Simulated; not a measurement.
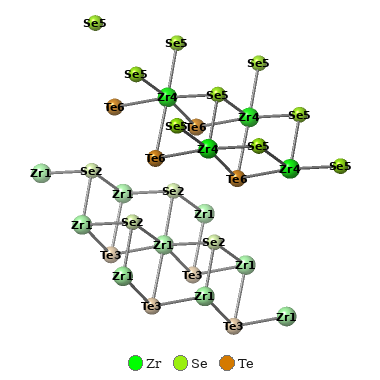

The system is a bilayer of two ZrTeSe sheets of the 1T type (6 atoms in the cell); the picture shows the structure at the first grid point; the lower layer is drawn fainter. 
- The upper layer of a bilayer is slid over the lower one; relaxed at each slide: the heights of all atoms; the origin of the map has Te6 above Se2.
- Places are given modulo a cell vector. The map is drawn in real space over the plane of the slide.
- Grid: 6 × 6 points; 10 points were computed and 26 follow by symmetry.
- Energies: mJ/m², counted from the lowest grid point.
- Computed with an electronic-structure code, DFT PBE+D3(BJ), scalar-relativistic, plane waves, PAW. Settings: cutoff 420 eV, k-mesh 9×9×1, gaussian smearing 0.1 eV, no spin polarisation.

Its coordinates:

```
CELL_PARAMETERS angstrom
3.82784 0.00000 0.00000
-1.91392 3.31500 0.00000
0.00000 0.00000 24.31349
ATOMIC_POSITIONS crystal
Zr 0.00000 0.00000 0.26329
Se 0.33333 0.66667 0.32488
Te 0.66666 0.33333 0.18508
Zr 0.66667 0.33333 0.55105
Se 0.00000 0.00000 0.61294
Te 0.33333 0.66667 0.47313
```

Range: slide of the upper layer along the first cell vector from 0.000 to 0.833; slide of the upper layer along the second cell vector from 0.000 to 0.833.

Question: Predict the map.

Answer: The lowest grid point is at (2/6, 4/6) of the cell vectors. The highest grid point, (0/6, 0/6) of the cell vectors, lies 164 mJ/m² above the lowest. Facing atoms of the upper layer at the lowest point: Te above Te of a deeper plane, the Zr behind them above Zr; at the highest: Te above Se, the Zr behind them above Te. The relaxed distance between the facing planes is 2.96 Å at the lowest and 3.60 Å at the highest point.

```csv
"second ↓, first →",0/6,1/6,2/6,3/6,4/6,5/6
5/6,149,110,43,43,110,149
4/6,101,43,0,43,101,122
3/6,61,43,43,61,79,79
2/6,101,110,101,79,65,79
1/6,149,149,122,79,79,122
0/6,164,149,101,61,101,149
```

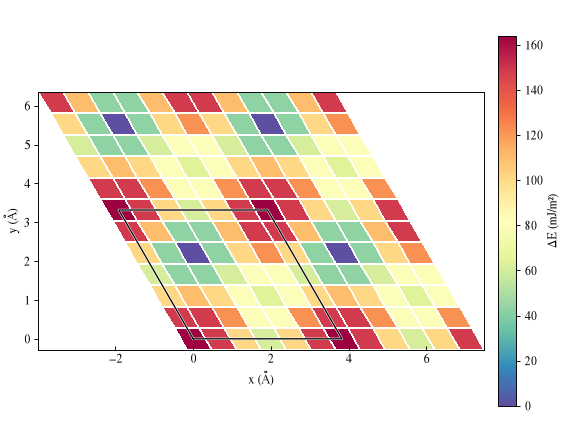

In the figure: one coloured cell a grid point, the outline of one cell of the 2 × 2 shown.

Each point was launched as `dft run input.yaml --threads 1 --pin off --max-ram 3072MiB --backend cpu --events-out ev --progress --plain --runs-dir out`. The whole map (10 points run) took 17 min on 1 thread of Intel(R) Xeon(R) 6975P-C (Granite Rapids) (shared host).
